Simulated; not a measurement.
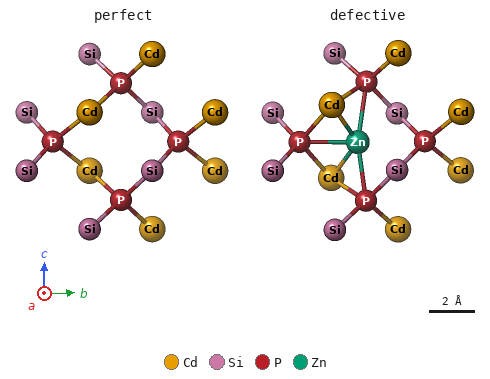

Left: perfect CdSiP$_{2}$. Right: the same region with one point defect, after relaxing the atoms in a supercell of 64 sites. The picture is a ball-and-stick view of the atoms within 5.4 Å of one point, in a slice 3.4 Å thick across the line of sight, seen along the a axis.

Method: DFT, PBEsol, PAW, plane waves. Settings: plane-wave cutoff 420 eV; k-point mesh 1 × 1 × 1; mesh shifted by (0.25, 0.25, 0.25); no spin polarisation. Fermi-Dirac smearing of 0.01 eV. The axes drawn are those of the host's conventional cell.

**What kind of defect was made?**

An extra zinc atom is put between the host's atoms (an interstitial).

The charge state of the cell is 0.

**How does the lattice respond?**

The Zn atom starts with 2 Si at 2.39 Å, 2 Cd at 2.39 Å, 5 P at 2.57 to 2.83 Å around its place and ends with 2 Si at 2.58 Å, 2 Cd at 2.58 Å, 6 P at 2.62 to 3.02 Å. Of the host's atoms, a cadmium atom moves furthest from its site, by 0.41 Å. The Zn atom itself moves 0.35 Å from where it was put.

Run time: the PBEsol relaxation behind this (65 atoms in its input) took 6 s of wall time on one NVIDIA GB200 GPU, with 8 threads of Arm Neoverse V2. The machine was shared with other jobs. The program was a development build.
